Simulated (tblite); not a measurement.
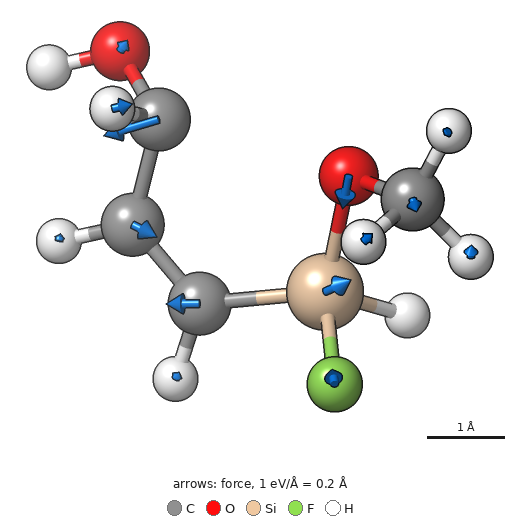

Starting geometry of C4H8FO2Si (multiplicity 2) with the computed forces as blue arrows. The picture is a ball-and-stick view, seen from a free direction.

Computed with tblite 0.8.0, GFN2-xTB geometry optimisation, gas phase. 

What follows when this structure is relaxed?

Answer. It isn't relaxed: the largest force vector, on a C atom, is 4.00 eV/Å. The final displacements have little in common with the starting forces (cosine between the two patterns 0.24). Over 136 geometry steps the energy falls by 253.2 kJ/mol. The atom that moves furthest after the best rigid fit is an H atom (1.80 Å). Largest moves by element: H 1.80 Å, O 0.70 Å, F 0.61 Å, C 0.43 Å, Si 0.23 Å. Some distances before and after: C–C 1.495 → 1.369 Å, O–Si 1.728 → 1.618 Å, F–Si 1.695 → 1.621 Å, C–O 1.400 → 1.347 Å. Among the angles between lasting bonds that change: C–O–Si 105.7° → 129.3°, C–C–O 105.6° → 124.6°, C–C–H 105.5° → 122.3°. Among other motions, groups turn about C–Si by about 30°, O–Si by about 25°, C–O by about 25°.

Cost: the GFN2-xTB geometry optimisation behind this (16 atoms in its input) took 1.6 s of wall time on one thread of Intel Xeon Platinum 8259CL, with a peak memory of 0.18 GiB. The host was shared with other jobs.
